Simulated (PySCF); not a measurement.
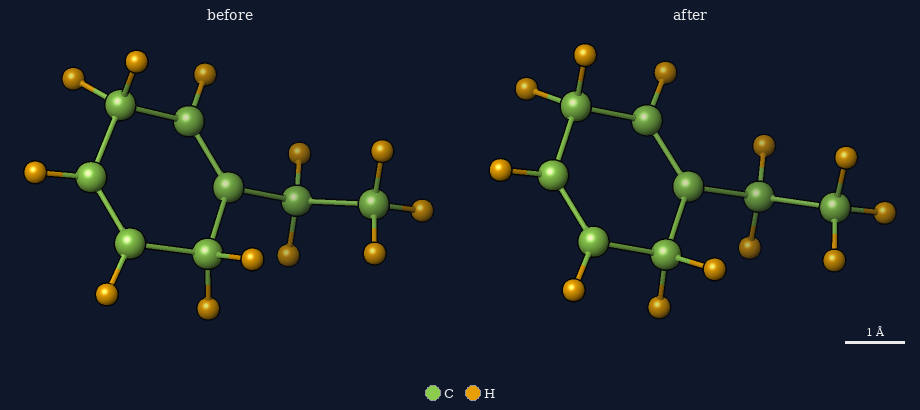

The structure of C$_{8}$H$_{12}$ before (left) and after (right) a relaxation, at one scale.

A ball-and-stick model, seen at a tilt.

The start comes from GFN2-xTB.

All numbers below come from PBE0-D3(BJ)/def2-SVP geometry optimisation, gas phase in PySCF 2.14.0, density-fitted response routines. 

Q: What changed between the two?

A: Over 8 geometry steps the energy falls by 7.81 kJ/mol. The largest force component goes from 0.77 to 0.0092 eV/Å. The largest move after the best rigid fit is that of an H atom, 0.29 Å. By element the largest moves are H 0.29 Å, C 0.11 Å. Near-neighbour distances that change, for instance: C–C 1.324 → 1.340 Å, C–H 1.082 → 1.095 Å, C–H 1.094 → 1.106 Å. Among the angles between lasting bonds that change: H–C–H 106.5° → 104.0°, C–C–C 112.1° → 114.3°. The run took about 3 core-minutes on a shared host.
